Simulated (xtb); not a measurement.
# CH4AlFOSn (SMILES [F][Al]1[O][CH2][SnH2]1) at GFN2-xTB

We compute a structure relaxation of CH4AlFOSn. 

The results are computed with xtb 6.7.1.

2 further runs of the same task are left out: 2 set aside as unsound or not needed.

**1. The molecule**

CH4AlFOSn has 9 atoms, charge 0, and is taken as a singlet. SMILES: `[F][Al]1[O][CH2][SnH2]1`. All atoms were displaced at random from a relaxed shape. The run starts from this shape.

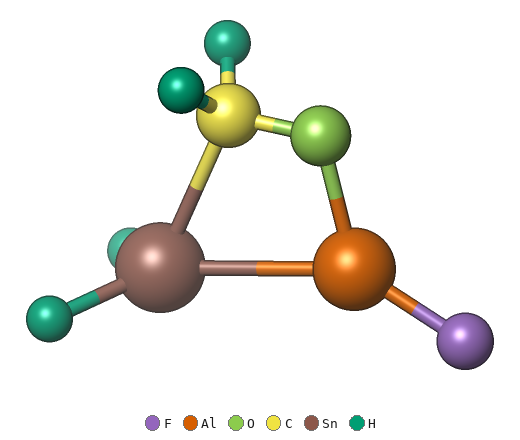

Viewed from a chosen angle; fluorine purple, aluminium orange, oxygen green, carbon yellow, tin brown, hydrogen teal.

**2. A geometry optimisation at GFN2-xTB**

Input file .CHRG:

```
0
```

Input file .UHF:

```
0
```

Input file xcontrol:

```
$opt
   hessian=lindh-d2
$end
```

Input file start.xyz:

```xyz
9
CH4AlFOSn
F      0.955550    -3.187150    -1.007670
Al     0.577510    -1.586580    -0.576900
O      0.576750    -0.019740    -1.466700
C      0.085230     0.902290    -0.730050
Sn    -0.420780    -0.034890     1.337420
H     -0.765400     1.447890    -1.253660
H      0.840040     1.693370    -0.619350
H     -2.040770     0.101290     1.680470
H      0.299600     0.583080     2.728690
```

On the command line:

```
$ xtb --gfn 2 --opt tight --input xcontrol -- start.xyz | tee xtb.out
```

What it wrote:

```text
* xtb version 6.7.1
[...]
          :  # basis functions                  36          :
[...]
          :  # electrons                        28          :
[...]
          :  Hamiltonian                  GFN2-xTB          :
[...]
          :  net charge                          0          :
          :  unpaired electrons                  0          :
[...]
   *** convergence criteria satisfied after 15 iterations ***
[...]
   *** GEOMETRY OPTIMIZATION CONVERGED AFTER 12 ITERATIONS ***
[...]
   *** convergence criteria satisfied after 3 iterations ***
[...]
         ::                     SUMMARY                     ::
         :::::::::::::::::::::::::::::::::::::::::::::::::::::
         :: total energy             -16.244623155048 Eh    ::
         :: gradient norm              0.000179160934 Eh/a0 ::
         :: HOMO-LUMO gap              2.795845632765 eV    ::
         ::.................................................::
         :: SCC energy               -16.321488610544 Eh    ::
         :: -> isotropic ES            0.055643079440 Eh    ::
         :: -> anisotropic ES          0.001064509709 Eh    ::
         :: -> anisotropic XC         -0.000401791578 Eh    ::
         :: -> dispersion             -0.005132100291 Eh    ::
         :: repulsion energy           0.076865455496 Eh    ::
         :: add. restraining           0.000000000000 Eh    ::
         :: total charge               0.000000000000 e     ::
         :::::::::::::::::::::::::::::::::::::::::::::::::::::
[...]
        14        2.0000           -0.4010739             -10.9138 (HOMO)
        15                         -0.2983285              -8.1179 (LUMO)
[...]
     #   Z          covCN         q      C6AA      α(0)
     1   9 F        0.672    -0.268    11.983     4.086
     2  13 Al       2.590     0.499    91.411    19.551
     3   8 O        1.618    -0.354    19.994     6.035
     4   6 C        3.842     0.027    20.091     6.376
     5  50 Sn       3.600     0.066   332.800    33.313
     6   1 H        0.925     0.031     2.575     2.510
     7   1 H        0.925     0.031     2.576     2.510
     8   1 H        0.917    -0.016     3.354     2.864
     9   1 H        0.917    -0.016     3.352     2.864
[...]
molecular dipole:
                 x           y           z       tot (Debye)
 q only:       -0.351       0.359       0.752
   full:       -0.090       0.327       0.080       0.884
molecular quadrupole (traceless):
[...]
          | TOTAL ENERGY              -16.244623155048 Eh   |
          | GRADIENT NORM               0.000179160934 Eh/α |
          | HOMO-LUMO GAP               2.795845632765 eV   |
           -------------------------------------------------
[...]
```

Standard error:

```text
normal termination of xtb
```

Wall time 0.24 s (1 thread of Intel Xeon at 2.50GHz (Skylake/Cascade Lake), shared host).

Step by step:

| step | energy from the first frame kept (eV) |
| --- | --- |
| 0 | 0.0000 |
| 1 | -0.3433 |
| 2 | -0.4131 |
| 3 | -0.4000 |
| 4 | -0.4524 |
| 5 | -0.4572 |
| 6 | -0.4595 |
| 7 | -0.4607 |
| 8 | -0.4611 |
| 9 | -0.4614 |
| 10 | -0.4615 |
| 11 | -0.4615 |

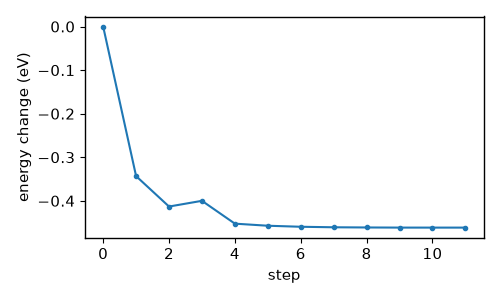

Energy along the run.

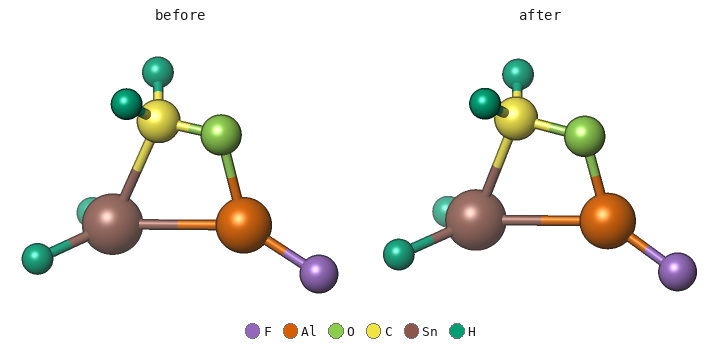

Before and after, at one scale.

After the run. Bond lengths: F1–Al2 1.645 Å, Al2–O3 1.702 Å, O3–C4 1.396 Å, Al2–Sn5 2.679 Å, C4–Sn5 2.281 Å, C4–H6 1.088 Å, C4–H7 1.088 Å, Sn5–H8 1.734 Å, Sn5–H9 1.735 Å. Some angles: F1–Al2–O3 136.8°, F1–Al2–Sn5 142.5°, O3–Al2–Sn5 80.7°, Al2–O3–C4 113.6°, O3–C4–Sn5 103.1°, Al2–Sn5–C4 62.6°, O3–C4–H6 109.7°, O3–C4–H7 109.6°, Sn5–C4–H6 112.2°, Sn5–C4–H7 112.2°.

**3. Summary of results**

Level: GFN2-xTB.

```
                      quantity          value
       total energy at the end   -16.24462 Eh
                 dipole moment         0.88 D
                   HOMO energy      -10.91 eV
                   LUMO energy       -8.12 eV
                 HOMO–LUMO gap        2.80 eV
             dispersion energy  -13.47 kJ/mol
mean polarisability (D4 model)     80.1 bohr³
```

In words: At the final geometry: Bond lengths: F1–Al2 1.645 Å, Al2–O3 1.702 Å, O3–C4 1.396 Å, Al2–Sn5 2.679 Å, C4–Sn5 2.281 Å, C4–H6 1.088 Å, C4–H7 1.088 Å, Sn5–H8 1.734 Å, Sn5–H9 1.735 Å. Some angles: F1–Al2–O3 136.8°, F1–Al2–Sn5 142.5°, O3–Al2–Sn5 80.7°, Al2–O3–C4 113.6°, O3–C4–Sn5 103.1°, Al2–Sn5–C4 62.6°, O3–C4–H6 109.7°, O3–C4–H7 109.6°, Sn5–C4–H6 112.2°, Sn5–C4–H7 112.2°. The optimisation took 12 steps and changed the energy by -0.461 eV. Mulliken charges run from -0.35 on O3 to +0.50 on Al2.
